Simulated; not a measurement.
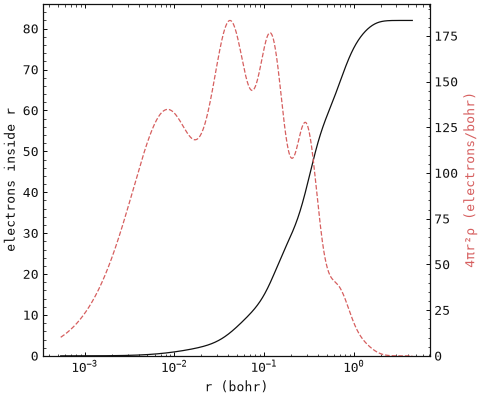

System: Np¹¹⁺ (Z = 93, 82 electrons), configuration [Xe] 4f14 5d10 6s2 6p2 (high spin). Method: scalar-relativistic Kohn-Sham, PBE, spin-polarised, spherical densities, finite nucleus; computed with the in-house radial solver.

The plot shows the number of electrons inside radius r (solid) and the radial density 4πr²ρ (dashed).

> Describe it and give its main numbers.

The count levels off at 82 electrons. Half of them lie within 0.297 bohr, 90 % within 0.930 bohr and 99 % within 1.73 bohr. The radial density has minima at 0.0169, 0.0737 and 0.205 bohr, where the count stands at 1.8, 10.9 and 30.1; these part the shells that the density resolves.

Timing: the run behind this took 0.25 s (wall time) on one thread (processor not recorded).
